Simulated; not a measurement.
**Run report: CH₅BO, molecular dynamics (part 1 of 3)**

- system: CH₅BO
- method: RKS PBE/def2-SVPD

It belongs to a series of runs on one base structure; here: dynamics from the start. Figures and captions count atoms from 1; the log counts them from 0 in places.

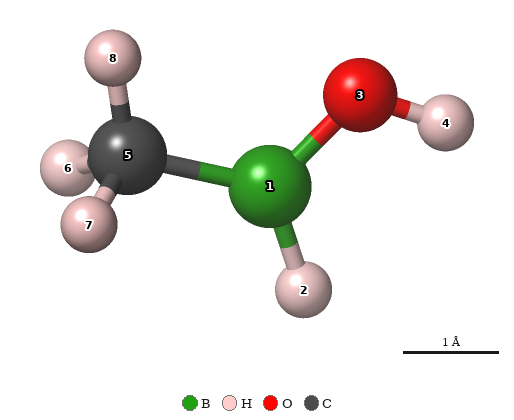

*The structure as given in the input (ball-and-stick view, seen at a tilt; atoms are numbered from 1 in the order of the input).*

Bond lengths as drawn: B–C 1.57 Å, B–H 1.22 Å, B–O 1.37 Å, C–H 1.11 Å and H–O 0.97 Å.

The input:
```yaml
crystal:
  periodic: [false, false, false]
  atoms:
    - { symbol: B, position_ang: [-0.031542, -0.191397, -0.137831] }
    - { symbol: H, position_ang: [0.097026, -0.239471, 1.077458] }
    - { symbol: O, position_ang: [1.081943, -0.334585, -0.921498] }
    - { symbol: H, position_ang: [1.896908, -0.465798, -0.409279] }
    - { symbol: C, position_ang: [-1.422755, 0.027074, -0.824347] }
    - { symbol: H, position_ang: [-2.131829, -0.770692, -0.516696] }
    - { symbol: H, position_ang: [-1.88285, 0.973485, -0.468905] }
    - { symbol: H, position_ang: [-1.370001, 0.049485, -1.929502] }
basis:
  gaussian: { orbitals: def2-SVPD }
hamiltonian:
  xc: pbe
md:
  timestep: 0.25
  n_steps: 166
  ensemble: nve
  temperature: 300.0
  initial_velocities: maxwell_boltzmann
  seed: 898388
```

Run on 2 threads of Arm Neoverse V1, 24 GiB of memory available, shared host.

Run as:
```bash
dft run input.yaml --threads 2 --pin off --max-ram 3072MiB --backend cpu --events-out ev --progress --plain --runs-dir out
```

Log:
```
Engine: dft, aarch64-unknown-linux-gnu
Functional definition: PBE
  parameter kappa = 0.804
  parameter beta = 0.06672455060314922
  exchange = pbe_x(kappa = kappa, mu = beta*pi^2/3)
  correlation = pbe_c(beta = beta)
833 factors; their error is unknown
mean field evaluation 1: about -3825.6681 eV, gradient 6.9e1 eV
mean field evaluation 2: about -3797.7488 eV, gradient 1.3e2 eV
mean field evaluation 4: about -3835.5726 eV, gradient 8.3e0 eV
mean field evaluation 8: about -3835.7303 eV, gradient 4.3e-2 eV
mean field evaluation 16: about -3835.6987 eV, gradient 2.3e-5 eV
mean field -3835.69873823 eV, -140.9593287000 hartree, gradient 2.3e-5 eV, S^2 0.000000; 0 other end points of the search recorded, 0 dependent functions left out
the calculation of the forces begins
reference -3835.69878064 eV, -140.9593302587 hartree; 12, 12 occupied and 91, 91 virtual orbitals, 833 factors
md step     0: t =     0.00 fs  T =   300.0 K  F+E_penalty+E_count = -3835.69873823 eV  E_kin = 0.232668 eV  conserved = -3835.46607023 eV  (26 SCF iters)
these checks for a lower state are left out or cut short: starts, cluster_reference, orbital_swaps, neighbouring_geometries, increment
833 factors; their error is unknown
mean field -3835.69695153 eV, -140.9592630400 hartree, gradient 2.6e-5 eV, S^2 0.000000; 0 other end points of the search recorded, 0 dependent functions left out
the calculation of the forces begins
reference -3835.69699393 eV, -140.9592645982 hartree; 12, 12 occupied and 91, 91 virtual orbitals, 833 factors
md step     1: t =     0.25 fs  T =   297.7 K  F+E_penalty+E_count = -3835.69695153 eV  E_kin = 0.230894 eV  conserved = -3835.46605717 eV  (29 SCF iters)
[... from here on the SCF iterations and repeated set-up lines of each step are left out, up to the last step ...]
md step     2: t =     0.50 fs  T =   291.1 K  F+E_penalty+E_count = -3835.69180004 eV  E_kin = 0.225772 eV  conserved = -3835.46602800 eV  (29 SCF iters)
md step     3: t =     0.75 fs  T =   280.8 K  F+E_penalty+E_count = -3835.68373004 eV  E_kin = 0.217743 eV  conserved = -3835.46598671 eV  (29 SCF iters)
md step     4: t =     1.00 fs  T =   267.5 K  F+E_penalty+E_count = -3835.67338393 eV  E_kin = 0.207446 eV  conserved = -3835.46593782 eV  (29 SCF iters)
md step     5: t =     1.25 fs  T =   252.3 K  F+E_penalty+E_count = -3835.66153024 eV  E_kin = 0.195644 eV  conserved = -3835.46588576 eV  (29 SCF iters)
md step     6: t =     1.50 fs  T =   236.2 K  F+E_penalty+E_count = -3835.64899215 eV  E_kin = 0.183157 eV  conserved = -3835.46583473 eV  (30 SCF iters)
md step     7: t =     1.75 fs  T =   220.2 K  F+E_penalty+E_count = -3835.63657997 eV  E_kin = 0.170792 eV  conserved = -3835.46578826 eV  (30 SCF iters)
md step     8: t =     2.00 fs  T =   205.4 K  F+E_penalty+E_count = -3835.62503254 eV  E_kin = 0.159283 eV  conserved = -3835.46574948 eV  (30 SCF iters)
md step     9: t =     2.25 fs  T =   192.4 K  F+E_penalty+E_count = -3835.61496862 eV  E_kin = 0.149248 eV  conserved = -3835.46572049 eV  (30 SCF iters)
md step    10: t =     2.50 fs  T =   182.0 K  F+E_penalty+E_count = -3835.60685101 eV  E_kin = 0.141148 eV  conserved = -3835.46570275 eV  (29 SCF iters)
md step    11: t =     2.75 fs  T =   174.4 K  F+E_penalty+E_count = -3835.60096252 eV  E_kin = 0.135266 eV  conserved = -3835.46569695 eV  (30 SCF iters)
md step    12: t =     3.00 fs  T =   169.8 K  F+E_penalty+E_count = -3835.59739427 eV  E_kin = 0.131691 eV  conserved = -3835.46570308 eV  (30 SCF iters)
md step    13: t =     3.25 fs  T =   168.0 K  F+E_penalty+E_count = -3835.59604619 eV  E_kin = 0.130326 eV  conserved = -3835.46572036 eV  (30 SCF iters)
md step    14: t =     3.50 fs  T =   168.8 K  F+E_penalty+E_count = -3835.59663984 eV  E_kin = 0.130892 eV  conserved = -3835.46574739 eV  (30 SCF iters)
md step    15: t =     3.75 fs  T =   171.4 K  F+E_penalty+E_count = -3835.59874280 eV  E_kin = 0.132961 eV  conserved = -3835.46578171 eV  (30 SCF iters)
md step    16: t =     4.00 fs  T =   175.3 K  F+E_penalty+E_count = -3835.60180598 eV  E_kin = 0.135985 eV  conserved = -3835.46582062 eV  (30 SCF iters)
md step    17: t =     4.25 fs  T =   179.7 K  F+E_penalty+E_count = -3835.60521031 eV  E_kin = 0.139350 eV  conserved = -3835.46586059 eV  (27 SCF iters)
md step    18: t =     4.50 fs  T =   183.6 K  F+E_penalty+E_count = -3835.60832307 eV  E_kin = 0.142425 eV  conserved = -3835.46589784 eV  (30 SCF iters)
md step    19: t =     4.75 fs  T =   186.5 K  F+E_penalty+E_count = -3835.61055866 eV  E_kin = 0.144630 eV  conserved = -3835.46592851 eV  (30 SCF iters)
md step    20: t =     5.00 fs  T =   187.6 K  F+E_penalty+E_count = -3835.61143920 eV  E_kin = 0.145490 eV  conserved = -3835.46594924 eV  (30 SCF iters)
md step    21: t =     5.25 fs  T =   186.6 K  F+E_penalty+E_count = -3835.61064705 eV  E_kin = 0.144689 eV  conserved = -3835.46595765 eV  (30 SCF iters)
md step    22: t =     5.50 fs  T =   183.2 K  F+E_penalty+E_count = -3835.60806169 eV  E_kin = 0.142109 eV  conserved = -3835.46595278 eV  (29 SCF iters)
md step    23: t =     5.75 fs  T =   177.7 K  F+E_penalty+E_count = -3835.60377316 eV  E_kin = 0.137838 eV  conserved = -3835.46593556 eV  (30 SCF iters)
md step    24: t =     6.00 fs  T =   170.4 K  F+E_penalty+E_count = -3835.59806686 eV  E_kin = 0.132158 eV  conserved = -3835.46590873 eV  (30 SCF iters)
md step    25: t =     6.25 fs  T =   161.8 K  F+E_penalty+E_count = -3835.59137970 eV  E_kin = 0.125503 eV  conserved = -3835.46587653 eV  (30 SCF iters)
md step    26: t =     6.50 fs  T =   152.6 K  F+E_penalty+E_count = -3835.58423313 eV  E_kin = 0.118389 eV  conserved = -3835.46584409 eV  (30 SCF iters)
md step    27: t =     6.75 fs  T =   143.6 K  F+E_penalty+E_count = -3835.57715365 eV  E_kin = 0.111338 eV  conserved = -3835.46581609 eV  (30 SCF iters)
md step    28: t =     7.00 fs  T =   135.1 K  F+E_penalty+E_count = -3835.57059737 eV  E_kin = 0.104801 eV  conserved = -3835.46579632 eV  (30 SCF iters)
md step    29: t =     7.25 fs  T =   127.8 K  F+E_penalty+E_count = -3835.56489144 eV  E_kin = 0.099105 eV  conserved = -3835.46578664 eV  (30 SCF iters)
md step    30: t =     7.50 fs  T =   121.7 K  F+E_penalty+E_count = -3835.56020406 eV  E_kin = 0.094417 eV  conserved = -3835.46578687 eV  (30 SCF iters)
md step    31: t =     7.75 fs  T =   117.0 K  F+E_penalty+E_count = -3835.55654600 eV  E_kin = 0.090751 eV  conserved = -3835.46579517 eV  (30 SCF iters)
md step    32: t =     8.00 fs  T =   113.5 K  F+E_penalty+E_count = -3835.55379897 eV  E_kin = 0.087991 eV  conserved = -3835.46580837 eV  (30 SCF iters)
md step    33: t =     8.25 fs  T =   110.8 K  F+E_penalty+E_count = -3835.55176216 eV  E_kin = 0.085939 eV  conserved = -3835.46582324 eV  (30 SCF iters)
md step    34: t =     8.50 fs  T =   108.8 K  F+E_penalty+E_count = -3835.55020349 eV  E_kin = 0.084367 eV  conserved = -3835.46583683 eV  (30 SCF iters)
md step    35: t =     8.75 fs  T =   107.1 K  F+E_penalty+E_count = -3835.54890619 eV  E_kin = 0.083059 eV  conserved = -3835.46584701 eV  (29 SCF iters)
md step    36: t =     9.00 fs  T =   105.5 K  F+E_penalty+E_count = -3835.54770337 eV  E_kin = 0.081851 eV  conserved = -3835.46585259 eV  (27 SCF iters)
md step    37: t =     9.25 fs  T =   104.0 K  F+E_penalty+E_count = -3835.54649792 eV  E_kin = 0.080645 eV  conserved = -3835.46585329 eV  (28 SCF iters)
md step    38: t =     9.50 fs  T =   102.4 K  F+E_penalty+E_count = -3835.54526830 eV  E_kin = 0.079419 eV  conserved = -3835.46584954 eV  (30 SCF iters)
md step    39: t =     9.75 fs  T =   100.9 K  F+E_penalty+E_count = -3835.54406289 eV  E_kin = 0.078221 eV  conserved = -3835.46584227 eV  (30 SCF iters)
md step    40: t =    10.00 fs  T =    99.5 K  F+E_penalty+E_count = -3835.54298594 eV  E_kin = 0.077153 eV  conserved = -3835.46583273 eV  (30 SCF iters)
md step    41: t =    10.25 fs  T =    98.5 K  F+E_penalty+E_count = -3835.54217842 eV  E_kin = 0.076356 eV  conserved = -3835.46582229 eV  (30 SCF iters)
md step    42: t =    10.50 fs  T =    98.0 K  F+E_penalty+E_count = -3835.54179617 eV  E_kin = 0.075984 eV  conserved = -3835.46581232 eV  (30 SCF iters)
md step    43: t =    10.75 fs  T =    98.2 K  F+E_penalty+E_count = -3835.54198751 eV  E_kin = 0.076183 eV  conserved = -3835.46580412 eV  (30 SCF iters)
md step    44: t =    11.00 fs  T =    99.4 K  F+E_penalty+E_count = -3835.54287233 eV  E_kin = 0.077073 eV  conserved = -3835.46579897 eV  (31 SCF iters)
md step    45: t =    11.25 fs  T =   101.5 K  F+E_penalty+E_count = -3835.54452329 eV  E_kin = 0.078726 eV  conserved = -3835.46579769 eV  (31 SCF iters)
md step    46: t =    11.50 fs  T =   104.6 K  F+E_penalty+E_count = -3835.54695169 eV  E_kin = 0.081151 eV  conserved = -3835.46580088 eV  (31 SCF iters)
md step    47: t =    11.75 fs  T =   108.7 K  F+E_penalty+E_count = -3835.55009808 eV  E_kin = 0.084289 eV  conserved = -3835.46580874 eV  (31 SCF iters)
md step    48: t =    12.00 fs  T =   113.5 K  F+E_penalty+E_count = -3835.55382905 eV  E_kin = 0.088008 eV  conserved = -3835.46582108 eV  (31 SCF iters)
md step    49: t =    12.25 fs  T =   118.8 K  F+E_penalty+E_count = -3835.55794094 eV  E_kin = 0.092104 eV  conserved = -3835.46583736 eV  (31 SCF iters)
md step    50: t =    12.50 fs  T =   124.2 K  F+E_penalty+E_count = -3835.56217042 eV  E_kin = 0.096314 eV  conserved = -3835.46585623 eV  (31 SCF iters)
md step    51: t =    12.75 fs  T =   129.4 K  F+E_penalty+E_count = -3835.56621409 eV  E_kin = 0.100338 eV  conserved = -3835.46587618 eV  (31 SCF iters)
md step    52: t =    13.00 fs  T =   133.9 K  F+E_penalty+E_count = -3835.56975444 eV  E_kin = 0.103859 eV  conserved = -3835.46589516 eV  (31 SCF iters)
md step    53: t =    13.25 fs  T =   137.4 K  F+E_penalty+E_count = -3835.57249304 eV  E_kin = 0.106582 eV  conserved = -3835.46591081 eV  (31 SCF iters)
md step    54: t =    13.50 fs  T =   139.6 K  F+E_penalty+E_count = -3835.57418781 eV  E_kin = 0.108267 eV  conserved = -3835.46592073 eV  (27 SCF iters)
md step    55: t =    13.75 fs  T =   140.2 K  F+E_penalty+E_count = -3835.57469060 eV  E_kin = 0.108768 eV  conserved = -3835.46592280 eV  (31 SCF iters)
md step    56: t =    14.00 fs  T =   139.3 K  F+E_penalty+E_count = -3835.57397962 eV  E_kin = 0.108064 eV  conserved = -3835.46591565 eV  (31 SCF iters)
md step    57: t =    14.25 fs  T =   137.0 K  F+E_penalty+E_count = -3835.57217950 eV  E_kin = 0.106281 eV  conserved = -3835.46589892 eV  (31 SCF iters)
md step    58: t =    14.50 fs  T =   133.7 K  F+E_penalty+E_count = -3835.56956322 eV  E_kin = 0.103689 eV  conserved = -3835.46587429 eV  (31 SCF iters)
md step    59: t =    14.75 fs  T =   129.8 K  F+E_penalty+E_count = -3835.56652803 eV  E_kin = 0.100683 eV  conserved = -3835.46584464 eV  (31 SCF iters)
md step    60: t =    15.00 fs  T =   126.0 K  F+E_penalty+E_count = -3835.56354743 eV  E_kin = 0.097733 eV  conserved = -3835.46581440 eV  (31 SCF iters)
md step    61: t =    15.25 fs  T =   122.9 K  F+E_penalty+E_count = -3835.56110092 eV  E_kin = 0.095312 eV  conserved = -3835.46578875 eV  (31 SCF iters)
md step    62: t =    15.50 fs  T =   121.0 K  F+E_penalty+E_count = -3835.55959345 eV  E_kin = 0.093821 eV  conserved = -3835.46577257 eV  (31 SCF iters)
md step    63: t =    15.75 fs  T =   120.6 K  F+E_penalty+E_count = -3835.55927989 eV  E_kin = 0.093511 eV  conserved = -3835.46576932 eV  (31 SCF iters)
md step    64: t =    16.00 fs  T =   121.8 K  F+E_penalty+E_count = -3835.56021167 eV  E_kin = 0.094431 eV  conserved = -3835.46578018 eV  (30 SCF iters)
md step    65: t =    16.25 fs  T =   124.3 K  F+E_penalty+E_count = -3835.56221946 eV  E_kin = 0.096416 eV  conserved = -3835.46580355 eV  (30 SCF iters)
md step    66: t =    16.50 fs  T =   127.8 K  F+E_penalty+E_count = -3835.56493786 eV  E_kin = 0.099102 eV  conserved = -3835.46583537 eV  (30 SCF iters)
md step    67: t =    16.75 fs  T =   131.5 K  F+E_penalty+E_count = -3835.56786848 eV  E_kin = 0.101999 eV  conserved = -3835.46586991 eV  (30 SCF iters)
md step    68: t =    17.00 fs  T =   134.8 K  F+E_penalty+E_count = -3835.57046853 eV  E_kin = 0.104567 eV  conserved = -3835.46590108 eV  (30 SCF iters)
md step    69: t =    17.25 fs  T =   137.1 K  F+E_penalty+E_count = -3835.57224639 eV  E_kin = 0.106323 eV  conserved = -3835.46592342 eV  (30 SCF iters)
md step    70: t =    17.50 fs  T =   137.9 K  F+E_penalty+E_count = -3835.57284600 eV  E_kin = 0.106913 eV  conserved = -3835.46593330 eV  (30 SCF iters)
md step    71: t =    17.75 fs  T =   136.9 K  F+E_penalty+E_count = -3835.57210448 eV  E_kin = 0.106175 eV  conserved = -3835.46592933 eV  (30 SCF iters)
md step    72: t =    18.00 fs  T =   134.3 K  F+E_penalty+E_count = -3835.57007506 eV  E_kin = 0.104163 eV  conserved = -3835.46591240 eV  (27 SCF iters)
md step    73: t =    18.25 fs  T =   130.4 K  F+E_penalty+E_count = -3835.56701440 eV  E_kin = 0.101129 eV  conserved = -3835.46588535 eV  (30 SCF iters)
md step    74: t =    18.50 fs  T =   125.7 K  F+E_penalty+E_count = -3835.56333931 eV  E_kin = 0.097487 eV  conserved = -3835.46585239 eV  (30 SCF iters)
md step    75: t =    18.75 fs  T =   120.9 K  F+E_penalty+E_count = -3835.55956222 eV  E_kin = 0.093744 eV  conserved = -3835.46581837 eV  (30 SCF iters)
md step    76: t =    19.00 fs  T =   116.6 K  F+E_penalty+E_count = -3835.55621627 eV  E_kin = 0.090428 eV  conserved = -3835.46578781 eV  (31 SCF iters)
md step    77: t =    19.25 fs  T =   113.5 K  F+E_penalty+E_count = -3835.55378240 eV  E_kin = 0.088018 eV  conserved = -3835.46576473 eV  (31 SCF iters)
md step    78: t =    19.50 fs  T =   112.0 K  F+E_penalty+E_count = -3835.55262628 eV  E_kin = 0.086874 eV  conserved = -3835.46575187 eV  (31 SCF iters)
md step    79: t =    19.75 fs  T =   112.4 K  F+E_penalty+E_count = -3835.55295398 eV  E_kin = 0.087203 eV  conserved = -3835.46575075 eV  (30 SCF iters)
md step    80: t =    20.00 fs  T =   114.8 K  F+E_penalty+E_count = -3835.55478856 eV  E_kin = 0.089027 eV  conserved = -3835.46576123 eV  (30 SCF iters)
md step    81: t =    20.25 fs  T =   118.9 K  F+E_penalty+E_count = -3835.55797013 eV  E_kin = 0.092188 eV  conserved = -3835.46578208 eV  (31 SCF iters)
md step    82: t =    20.50 fs  T =   124.3 K  F+E_penalty+E_count = -3835.56217530 eV  E_kin = 0.096365 eV  conserved = -3835.46581077 eV  (31 SCF iters)
md step    83: t =    20.75 fs  T =   130.4 K  F+E_penalty+E_count = -3835.56695385 eV  E_kin = 0.101109 eV  conserved = -3835.46584440 eV  (31 SCF iters)
md step    84: t =    21.00 fs  T =   136.5 K  F+E_penalty+E_count = -3835.57177541 eV  E_kin = 0.105896 eV  conserved = -3835.46587971 eV  (31 SCF iters)
md step    85: t =    21.25 fs  T =   142.1 K  F+E_penalty+E_count = -3835.57608197 eV  E_kin = 0.110169 eV  conserved = -3835.46591334 eV  (31 SCF iters)
md step    86: t =    21.50 fs  T =   146.2 K  F+E_penalty+E_count = -3835.57934116 eV  E_kin = 0.113399 eV  conserved = -3835.46594204 eV  (31 SCF iters)
md step    87: t =    21.75 fs  T =   148.5 K  F+E_penalty+E_count = -3835.58109720 eV  E_kin = 0.115134 eV  conserved = -3835.46596310 eV  (31 SCF iters)
md step    88: t =    22.00 fs  T =   148.3 K  F+E_penalty+E_count = -3835.58101581 eV  E_kin = 0.115042 eV  conserved = -3835.46597421 eV  (31 SCF iters)
md step    89: t =    22.25 fs  T =   145.6 K  F+E_penalty+E_count = -3835.57892203 eV  E_kin = 0.112948 eV  conserved = -3835.46597360 eV  (31 SCF iters)
md step    90: t =    22.50 fs  T =   140.4 K  F+E_penalty+E_count = -3835.57482834 eV  E_kin = 0.108868 eV  conserved = -3835.46596026 eV  (27 SCF iters)
md step    91: t =    22.75 fs  T =   132.8 K  F+E_penalty+E_count = -3835.56895052 eV  E_kin = 0.103016 eV  conserved = -3835.46593415 eV  (31 SCF iters)
md step    92: t =    23.00 fs  T =   123.5 K  F+E_penalty+E_count = -3835.56170766 eV  E_kin = 0.095811 eV  conserved = -3835.46589642 eV  (31 SCF iters)
md step    93: t =    23.25 fs  T =   113.3 K  F+E_penalty+E_count = -3835.55370249 eV  E_kin = 0.087853 eV  conserved = -3835.46584968 eV  (31 SCF iters)
md step    94: t =    23.50 fs  T =   103.0 K  F+E_penalty+E_count = -3835.54567906 eV  E_kin = 0.079881 eV  conserved = -3835.46579802 eV  (31 SCF iters)
md step    95: t =    23.75 fs  T =    93.8 K  F+E_penalty+E_count = -3835.53845688 eV  E_kin = 0.072710 eV  conserved = -3835.46574682 eV  (31 SCF iters)
```

Run time: the PBE/def2-SVPD dynamics run behind this (8 atoms in its input) needed 3.3 min on 2 threads of Arm Neoverse V1. The machine was shared, so the time is rough. The program was a development build.
